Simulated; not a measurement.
Zn$_{2}$H$_{10}$O$_{5}$ (charge +1): geometry relaxation (part 1 of 3)

System: Zn$_{2}$H$_{10}$O$_{5}$, charge +1, multiplicity 2.
Method: UKS PBE0-D4/def2-SVP.

Figures and captions count atoms from 1; the log counts them from 0 in places.

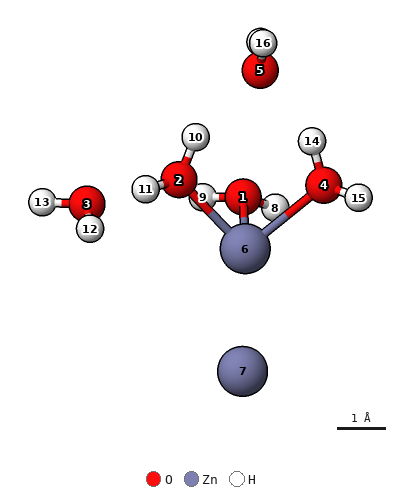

Fig. 1: The input geometry (ball-and-stick view, seen at a tilt; atoms are numbered from 1 in the order of the input). Sticks mark near contacts. Bond lengths as drawn: H–O 0.96 to 0.99 Å and O–Zn 2.08 to 2.22 Å.

## Key numbers

| quantity | value |
| --- | --- |
| outcome | converged |
| total energy | −107187.7543 eV |
| mean-field energy | −107187.5034 eV |
| ⟨S²⟩ | 0.755 |
| SCF solution under orbital rotations | stable |
| largest force (length of the vector) at the end | 0.003 eV/Å |
| hardware | 8 threads of Arm Neoverse V2, 24 GiB of memory available, shared host |
| wall time | 2.4 min (CPU time 18 min) |
| peak memory | 1 GiB |

## Input
```yaml
crystal:
  periodic: [false, false, false]
  atoms:
    - { symbol: O, position_ang: [-1.72879724, -2.14337025, -1.03798143] }
    - { symbol: O, position_ang: [-1.09036957, 0.20429624, 0.48382561] }
    - { symbol: O, position_ang: [-0.34980129, 1.4809339, 2.70708387] }
    - { symbol: O, position_ang: [-0.12813228, -0.12994327, -2.3799538] }
    - { symbol: O, position_ang: [-2.2229639, 1.58574952, -1.75143041] }
    - { symbol: Zn, position_ang: [0.17204684, -1.13193631, -0.49677039] }
    - { symbol: Zn, position_ang: [2.32904157, -2.295225, 0.33546156] }
    - { symbol: H, position_ang: [-1.68907132, -2.83863776, -1.70378206] }
    - { symbol: H, position_ang: [-2.23906382, -2.49573048, -0.30049419] }
    - { symbol: H, position_ang: [-1.58542671, 0.82153332, -0.07724724] }
    - { symbol: H, position_ang: [-0.79816439, 0.67655662, 1.29746539] }
    - { symbol: H, position_ang: [0.50745654, 1.86540072, 2.90720039] }
    - { symbol: H, position_ang: [-0.79605089, 1.35386958, 3.54849247] }
    - { symbol: H, position_ang: [-0.81296518, 0.56476308, -2.37931937] }
    - { symbol: H, position_ang: [0.61267002, 0.17110319, -2.9135726] }
    - { symbol: H, position_ang: [-2.2305406, 2.54243678, -1.86183182] }
    - { symbol: H, position_ang: [-3.09218778, 1.28156015, -2.03411597] }
magnetization:
  spin_polarized: true
  initial_magnetization: 1
total_charge: 1
basis:
  gaussian: { orbitals: def2-SVP }
hamiltonian:
  xc: pbe0
  dispersion: d4
relax:
  f_tol: 0.004
  max_steps: 80
```

Launch command:
```bash
dft run input.yaml --threads 8 --pin off --max-ram 22528MiB --backend cpu --events-out ev --progress --plain --runs-dir out
```

## Log
```
The last accepted step is kept in [file] (removed where the run ends without a failure and the disk answers)
Engine: dft, aarch64-unknown-linux-gnu
Functional definition: PBE0
  parameter a = 0.25
  parameter kappa = 0.804
  parameter beta = 0.06672455060314922
  exchange = (1 - a)*pbe_x(kappa = kappa, mu = beta*pi^2/3) + a*exact_x
  correlation = pbe_c(beta = beta)
1882 factors; integrals over basis functions are off by at most 5.6e-4 eV
mean field evaluation 1: about -107159.6134 eV, gradient 8.8e1 eV
mean field evaluation 2: about -107055.2671 eV, gradient 1.6e2 eV
mean field evaluation 4: about -107187.0375 eV, gradient 7.8e0 eV
mean field evaluation 8: about -107187.4481 eV, gradient 5.3e-1 eV
mean field evaluation 16: about -107187.4495 eV, gradient 6.6e-4 eV
mean field -107187.44951593 eV, -3939.0661154477 hartree, gradient 7.4e-5 eV, S^2 0.755513; 0 other end points of the search recorded, 0 dependent functions left out
the calculation of the forces begins
reference -107187.44956517 eV, -3939.0661172573 hartree; 55, 54 occupied and 127, 128 virtual orbitals, 1882 factors
relax step   1: F+E_penalty+E_count = -107187.68856034 eV  Δ(F+E_penalty+E_count) = +0.000e0 eV  max|allowed force component| = 3.332e-1 eV/Å  Δτ_max = 0.0000 Å  (33 SCF iters, accepted)
these checks for a lower state are left out or cut short: starts, cluster_reference, orbital_swaps, neighbouring_geometries, increment
1882 factors; integrals over basis functions are off by at most 5.6e-4 eV
mean field -107187.47108399 eV, -3939.0669080594 hartree, gradient 2.4e-5 eV, S^2 0.755262; 0 other end points of the search recorded, 0 dependent functions left out
[... from here on the field's lines of each further geometry are left out, up to the last ...]
relax step   2: F+E_penalty+E_count = -107187.71180871 eV  Δ(F+E_penalty+E_count) = -2.325e-2 eV  max|allowed force component| = 1.741e-1 eV/Å  Δτ_max = 0.0684 Å  (34 SCF iters, accepted)
relax step   3: F+E_penalty+E_count = -107187.71870858 eV  Δ(F+E_penalty+E_count) = -6.900e-3 eV  max|allowed force component| = 3.944e-2 eV/Å  Δτ_max = 0.0600 Å  (35 SCF iters, accepted)
relax step   4: F+E_penalty+E_count = -107187.71963366 eV  Δ(F+E_penalty+E_count) = -9.251e-4 eV  max|allowed force component| = 2.500e-2 eV/Å  Δτ_max = 0.0235 Å  (36 SCF iters, accepted)
relax step   5: F+E_penalty+E_count = -107187.72060387 eV  Δ(F+E_penalty+E_count) = -9.702e-4 eV  max|allowed force component| = 3.053e-2 eV/Å  Δτ_max = 0.0618 Å  (34 SCF iters, accepted)
relax step   6: F+E_penalty+E_count = -107187.72159754 eV  Δ(F+E_penalty+E_count) = -9.937e-4 eV  max|allowed force component| = 2.653e-2 eV/Å  Δτ_max = 0.0424 Å  (34 SCF iters, accepted)
relax step   7: F+E_penalty+E_count = -107187.72238585 eV  Δ(F+E_penalty+E_count) = -7.883e-4 eV  max|allowed force component| = 8.985e-2 eV/Å  Δτ_max = 0.0824 Å  (36 SCF iters, accepted)
relax step   8: F+E_penalty+E_count = -107187.72292952 eV  Δ(F+E_penalty+E_count) = -5.437e-4 eV  max|allowed force component| = 7.283e-2 eV/Å  Δτ_max = 0.0265 Å  (37 SCF iters, accepted)
relax step   9: F+E_penalty+E_count = -107187.72381834 eV  Δ(F+E_penalty+E_count) = -8.888e-4 eV  max|allowed force component| = 1.326e-1 eV/Å  Δτ_max = 0.1019 Å  (36 SCF iters, accepted)
relax step  10: F+E_penalty+E_count = -107187.72446424 eV  Δ(F+E_penalty+E_count) = -6.459e-4 eV  max|allowed force component| = 1.534e-1 eV/Å  Δτ_max = 0.0525 Å  (34 SCF iters, accepted)
relax step  11: F+E_penalty+E_count = -107187.72547075 eV  Δ(F+E_penalty+E_count) = -1.007e-3 eV  max|allowed force component| = 2.175e-1 eV/Å  Δτ_max = 0.0786 Å  (34 SCF iters, accepted)
relax step  12: F+E_penalty+E_count = -107187.72661143 eV  Δ(F+E_penalty+E_count) = -1.141e-3 eV  max|allowed force component| = 2.925e-1 eV/Å  Δτ_max = 0.0786 Å  (35 SCF iters, accepted)
relax step  13: F+E_penalty+E_count = -107187.72839885 eV  Δ(F+E_penalty+E_count) = -1.787e-3 eV  max|allowed force component| = 2.830e-1 eV/Å  Δτ_max = 0.0610 Å  (35 SCF iters, accepted)
relax step  14: F+E_penalty+E_count = -107187.72762771 eV  Δ(F+E_penalty+E_count) = +7.711e-4 eV  max|allowed force component| = 6.801e-1 eV/Å  Δτ_max = 0.1758 Å  (35 SCF iters, rejected (line search))
relax step  15: F+E_penalty+E_count = -107187.73219967 eV  Δ(F+E_penalty+E_count) = -3.801e-3 eV  max|allowed force component| = 1.600e-1 eV/Å  Δτ_max = 0.0838 Å  (35 SCF iters, accepted)
relax step  16: F+E_penalty+E_count = -107187.73604330 eV  Δ(F+E_penalty+E_count) = -3.844e-3 eV  max|allowed force component| = 1.685e-1 eV/Å  Δτ_max = 0.0973 Å  (35 SCF iters, accepted)
relax step  17: F+E_penalty+E_count = -107187.73909407 eV  Δ(F+E_penalty+E_count) = -3.051e-3 eV  max|allowed force component| = 4.806e-1 eV/Å  Δτ_max = 0.1429 Å  (35 SCF iters, accepted)
relax step  18: F+E_penalty+E_count = -107187.71178164 eV  Δ(F+E_penalty+E_count) = +2.731e-2 eV  max|allowed force component| = 2.181e-1 eV/Å  Δτ_max = 0.2000 Å  (34 SCF iters, rejected (line search))
relax step  19: F+E_penalty+E_count = -107187.74738905 eV  Δ(F+E_penalty+E_count) = -8.295e-3 eV  max|allowed force component| = 6.532e-2 eV/Å  Δτ_max = 0.0977 Å  (35 SCF iters, accepted)
relax step  20: F+E_penalty+E_count = -107187.75147029 eV  Δ(F+E_penalty+E_count) = -4.081e-3 eV  max|allowed force component| = 1.558e-1 eV/Å  Δτ_max = 0.0996 Å  (34 SCF iters, accepted)
relax step  21: F+E_penalty+E_count = -107187.75151609 eV  Δ(F+E_penalty+E_count) = -4.580e-5 eV  max|allowed force component| = 1.534e-1 eV/Å  Δτ_max = 0.0739 Å  (35 SCF iters, accepted)
relax step  22: F+E_penalty+E_count = -107187.75397729 eV  Δ(F+E_penalty+E_count) = -2.461e-3 eV  max|allowed force component| = 1.521e-2 eV/Å  Δτ_max = 0.0260 Å  (36 SCF iters, accepted)
relax step  23: F+E_penalty+E_count = -107187.75410889 eV  Δ(F+E_penalty+E_count) = -1.316e-4 eV  max|allowed force component| = 7.867e-3 eV/Å  Δτ_max = 0.0168 Å  (36 SCF iters, accepted)
relax step  24: F+E_penalty+E_count = -107187.75416615 eV  Δ(F+E_penalty+E_count) = -5.726e-5 eV  max|allowed force component| = 3.016e-2 eV/Å  Δτ_max = 0.0230 Å  (36 SCF iters, accepted)
relax step  25: F+E_penalty+E_count = -107187.75419803 eV  Δ(F+E_penalty+E_count) = -3.188e-5 eV  max|allowed force component| = 1.452e-2 eV/Å  Δτ_max = 0.0103 Å  (28 SCF iters, accepted)
relax step  26: F+E_penalty+E_count = -107187.75421357 eV  Δ(F+E_penalty+E_count) = -1.554e-5 eV  max|allowed force component| = 4.949e-3 eV/Å  Δτ_max = 0.0128 Å  (28 SCF iters, accepted)
relax step  27: F+E_penalty+E_count = -107187.75421952 eV  Δ(F+E_penalty+E_count) = -5.950e-6 eV  max|allowed force component| = 3.730e-3 eV/Å  Δτ_max = 0.0065 Å  (28 SCF iters, accepted)
relax step  28: F+E_penalty+E_count = -107187.75422498 eV  Δ(F+E_penalty+E_count) = -5.455e-6 eV  max|allowed force component| = 8.115e-3 eV/Å  Δτ_max = 0.0070 Å  (28 SCF iters, accepted)
relax step  29: F+E_penalty+E_count = -107187.75422773 eV  Δ(F+E_penalty+E_count) = -2.754e-6 eV  max|allowed force component| = 7.579e-3 eV/Å  Δτ_max = 0.0035 Å  (28 SCF iters, accepted)
the calculation of the forces begins
reference -107187.50337368 eV, -3939.0680946836 hartree; 55, 54 occupied and 127, 128 virtual orbitals, 1882 factors
relax step  30: F+E_penalty+E_count = -107187.75422967 eV  Δ(F+E_penalty+E_count) = -1.940e-6 eV  max|allowed force component| = 2.096e-3 eV/Å  Δτ_max = 0.0031 Å  (28 SCF iters, accepted)
1882 factors; integrals over basis functions are off by at most 4.3e-4 eV
mean field evaluation 224: about -107187.3670 eV, gradient 2.9e0 eV
```

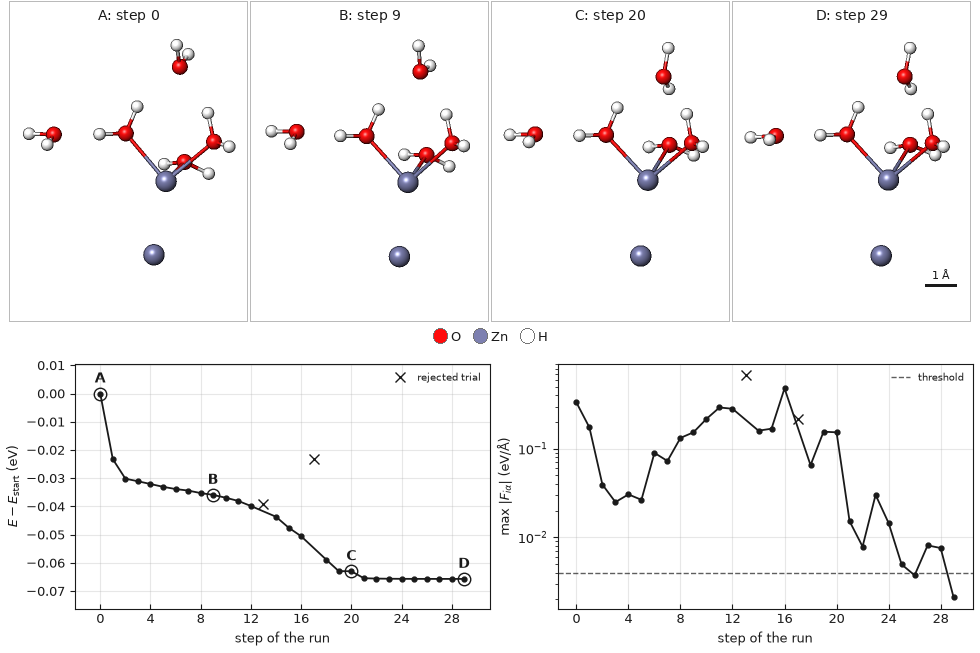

Fig. 2: Frames of the relaxation (ball-and-stick view, seen at a tilt) above the curves, on which the letters mark them (the first geometry is step 0 here and step 1 in the log).

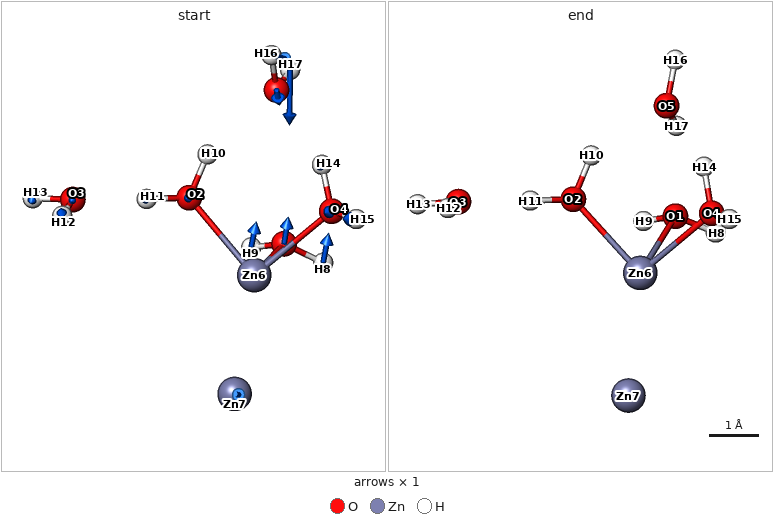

Fig. 3: Before (left) and after (right) the relaxation, at one scale (ball-and-stick view, seen at a tilt). The blue arrows give the displacements, at true length. Over 29 geometry steps the energy falls by 0.066 eV. Largest force component: 0.33 eV/Å at the start, 0.0021 eV/Å at the end. The line search rejected the trial steps at points 13, 17 (counted from 0) and went back. H17 moves most after the best rigid fit: 1.21 Å. By element the largest moves are H 1.21 Å, O 0.61 Å, Zn 0.58 Å. Among the contacts that change: O1–Zn6 2.220 → 2.325 Å, O4–Zn6 2.154 → 2.104 Å, O2–Zn6 2.083 → 2.046 Å, O4–H14 0.976 → 0.982 Å. Among the angles that change: Zn6–O1–H9 115.7° → 109.0°, O1–Zn6–O2 83.6° → 79.6°, Zn6–O1–H8 117.5° → 113.6°. (Atoms are counted from 1 in the order of the input.)

```
mean field -107187.50332454 eV, -3939.0680928775 hartree, gradient 1.6e-5 eV, S^2 0.755048; 1 other end points of the search recorded, 0 dependent functions left out
the calculation of the forces begins
reference -107187.50337368 eV, -3939.0680946836 hartree; 55, 54 occupied and 127, 128 virtual orbitals, 1882 factors
Total energy: -107187.75427882 eV, -3939.0773152772 hartree
Atom 0 at    -1.961363    -1.621711    -1.263082 Å, force     0.000320    -0.000055    -0.000667 eV/Å
Atom 1 at    -0.965095     0.290621     0.533649 Å, force    -0.000198     0.001068     0.000399 eV/Å
Atom 2 at    -0.230333     1.528318     2.734027 Å, force     0.001965     0.001516     0.002096 eV/Å
Atom 3 at     0.112822     0.064596    -2.260046 Å, force    -0.001179     0.001077    -0.000469 eV/Å
Atom 4 at    -2.250998     1.124703    -1.713009 Å, force    -0.000964    -0.000873    -0.000556 eV/Å
Atom 5 at     0.162489    -1.074517    -0.491565 Å, force     0.000167    -0.000480     0.000897 eV/Å
Atom 6 at     1.933582    -2.728484     0.255622 Å, force    -0.000260     0.000100    -0.000110 eV/Å
Atom 7 at    -1.958799    -2.288058    -1.965671 Å, force     0.000174     0.000079     0.000041 eV/Å
Atom 8 at    -2.470156    -2.012176    -0.537404 Å, force     0.000030     0.000537     0.000057 eV/Å
Atom 9 at    -1.476197     0.909745    -0.018724 Å, force    -0.000097    -0.000646    -0.000491 eV/Å
Atom 10 at    -0.675510     0.755781     1.359031 Å, force     0.000203    -0.000482    -0.000248 eV/Å
Atom 11 at     0.537012     2.091429     2.884058 Å, force    -0.001263    -0.001113    -0.001096 eV/Å
Atom 12 at    -0.608517     1.363714     3.605140 Å, force    -0.000476    -0.000419    -0.000778 eV/Å
Atom 13 at    -0.641307     0.693406    -2.289643 Å, force     0.000836    -0.000330    -0.000052 eV/Å
Atom 14 at     0.879788     0.481948    -2.669010 Å, force     0.000182    -0.000280     0.000141 eV/Å
Atom 15 at    -2.922908     1.714555    -2.075682 Å, force     0.000511    -0.000308     0.000186 eV/Å
Atom 16 at    -2.606831     0.219490    -1.744660 Å, force     0.000049     0.000610     0.000650 eV/Å
Dipole moment:    -1.119399     0.944319    -0.122019 e Å
```

## Trajectory as extended XYZ (Å, eV, eV/Å), 30 frames, from step=1 to step=30
```
17
Properties=species:S:1:pos:R:3:forces:R:3 step=1 energy=-107187.68856
O    -1.7288   -2.1434   -1.0380    0.2595   0.3332   0.0211
O    -1.0904    0.2043    0.4838    0.1464  -0.2972  -0.1143
O    -0.3498    1.4809    2.7071   -0.1145  -0.0781  -0.3208
O    -0.1281   -0.1299   -2.3800   -0.0223  -0.2689   0.2708
O    -2.2230    1.5857   -1.7514    0.3097  -0.1994   0.1267
Zn    0.1720   -1.1319   -0.4968   -0.1384   0.0334  -0.0504
Zn    2.3290   -2.2952    0.3355   -0.1230   0.0695  -0.0510
H    -1.6891   -2.8386   -1.7038   -0.0305  -0.1188  -0.0625
H    -2.2391   -2.4957   -0.3005   -0.0756  -0.0794   0.0757
H    -1.5854    0.8215   -0.0772   -0.0732   0.1033  -0.1156
H    -0.7982    0.6766    1.2975    0.0077   0.1052   0.1128
H     0.5075    1.8654    2.9072    0.1041   0.0509   0.1041
H    -0.7961    1.3539    3.5485   -0.0040   0.0034   0.1566
H    -0.8130    0.5648   -2.3793   -0.1148   0.1042   0.0255
H     0.6127    0.1711   -2.9136    0.0781   0.1003  -0.0929
H    -2.2305    2.5424   -1.8618   -0.0580   0.1523  -0.0370
H    -3.0922    1.2816   -2.0341   -0.1512  -0.0136  -0.0489
17
Properties=species:S:1:pos:R:3:forces:R:3 step=2 energy=-107187.71181
O    -1.7158   -2.0941   -1.0389    0.1056   0.1120   0.0121
O    -1.0875    0.1919    0.4668    0.0881  -0.1741  -0.0218
O    -0.3674    1.4910    2.6722   -0.0679  -0.0292  -0.0984
O    -0.1300   -0.1403   -2.3561    0.0884  -0.1542   0.0920
O    -2.1972    1.5612   -1.7285    0.0791  -0.0822   0.0328
Zn    0.1836   -1.1339   -0.4905   -0.0932   0.0268  -0.0364
Zn    2.3231   -2.2873    0.3325   -0.0749   0.0429  -0.0316
H    -1.6956   -2.7963   -1.7014   -0.0202  -0.0335  -0.0050
H    -2.2465   -2.4278   -0.3041   -0.0087  -0.0208   0.0069
H    -1.5830    0.8000   -0.1069   -0.0216   0.0746  -0.0587
H    -0.8071    0.6796    1.2775    0.0117   0.0543   0.0690
H     0.5008    1.8528    2.8789    0.0168   0.0067   0.0468
H    -0.7948    1.3255    3.5202    0.0374   0.0139   0.0160
H    -0.8356    0.5358   -2.3443   -0.0422   0.0804   0.0109
H     0.6031    0.1970   -2.8838   -0.0285   0.0369  -0.0079
H    -2.2229    2.5178   -1.8589   -0.0229   0.0298  -0.0076
H    -3.0695    1.2403   -1.9916   -0.0471   0.0158  -0.0191
```
